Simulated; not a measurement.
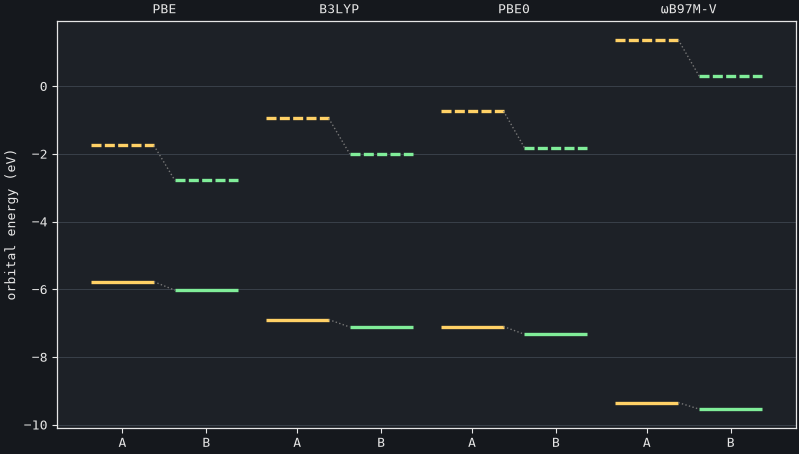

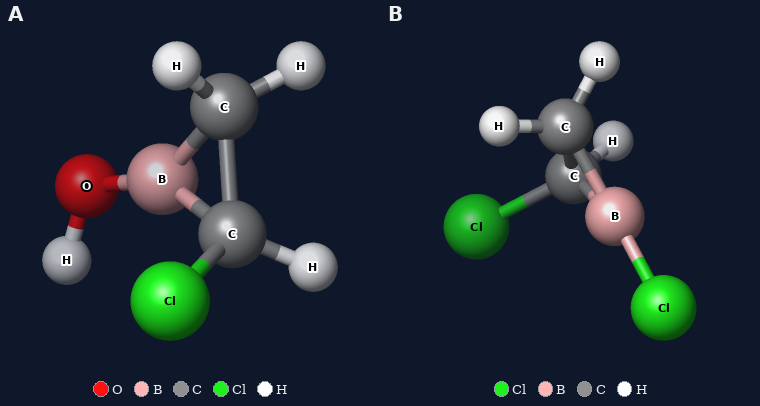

One change: A, C₂H₄BClO (SMILES OB1C[C@H]1Cl), becomes B, C₂H₃BCl₂ (SMILES ClB1C[C@@H]1Cl). OH on B is replaced by Cl. HOMO (solid) and LUMO (dashed) computed in def2-TZVPP at PBE0-D4/def2-TZVP geometries, both minima by their frequencies, gas phase. Empty levels above zero depend strongly on the basis.

> What does the change do to HOMO and LUMO?

PBE: the HOMO falls by 0.25 eV, the LUMO falls by 1.03 eV, and the separation goes from 4.02 to 3.24 eV. B3LYP: the HOMO falls by 0.22 eV, the LUMO falls by 1.05 eV, and the separation goes from 5.94 to 5.12 eV. PBE0: the HOMO falls by 0.23 eV, the LUMO falls by 1.08 eV, and the separation goes from 6.36 to 5.51 eV. ωB97M-V: the HOMO falls by 0.19 eV, the LUMO falls by 1.08 eV, and the separation goes from 10.72 to 9.83 eV.

> Do the functionals agree on the effect?

They agree on the direction for both levels; the HOMO shift lies between −0.25 and −0.19 eV and the LUMO shift between −1.08 and −1.03 eV, while the separations themselves differ by up to 6.7 eV between functionals.
